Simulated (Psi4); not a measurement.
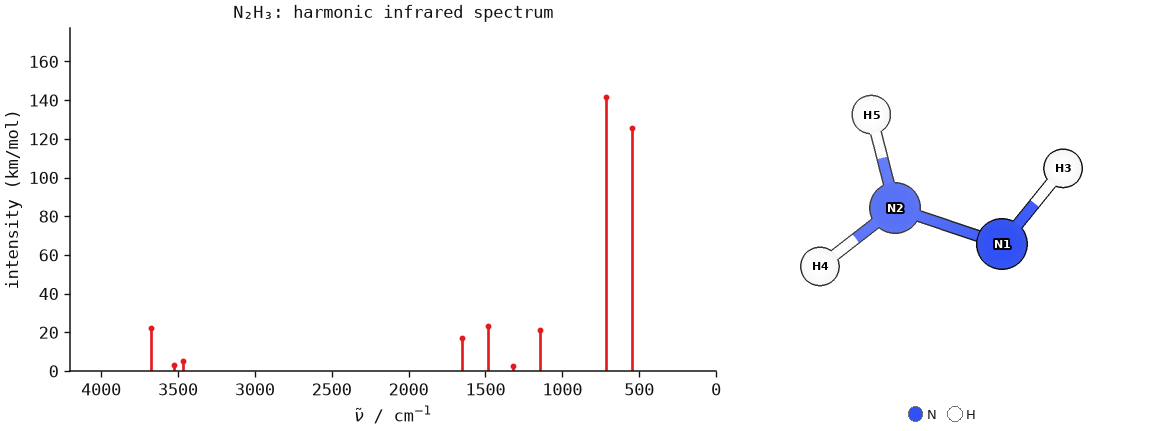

Infrared spectrum of N₂H₃ (hydrazinyl radical), SMILES [NH]N, doublet. Unscaled harmonic wavenumbers and double-harmonic intensities, ωB97X-D/def2-SVP (dispersion in the functional's name) with Psi4, at a geometry relaxed at this level, isolated molecule.

### Which is the highest mode?

3672.6 cm⁻¹ (22.4 km/mol).

### List the modes.

```tsv
cm⁻¹	km/mol
547.9	125.8
714.4	141.9
1146.6	21.0
1318.8	2.7
1481.4	23.2
1651.4	17.1
3466.1	5.1
3523.7	2.9
3672.6	22.4
```

Caveats: double-zeta basis.

Time and hardware: the Psi4 run behind this (5 atoms in its input) took 2.2 min of wall time on one thread of Intel Xeon Platinum 8375C (Ice Lake). Command: `psi4 calc.in calc.out -n 1`. The host was shared, so the time is rough.
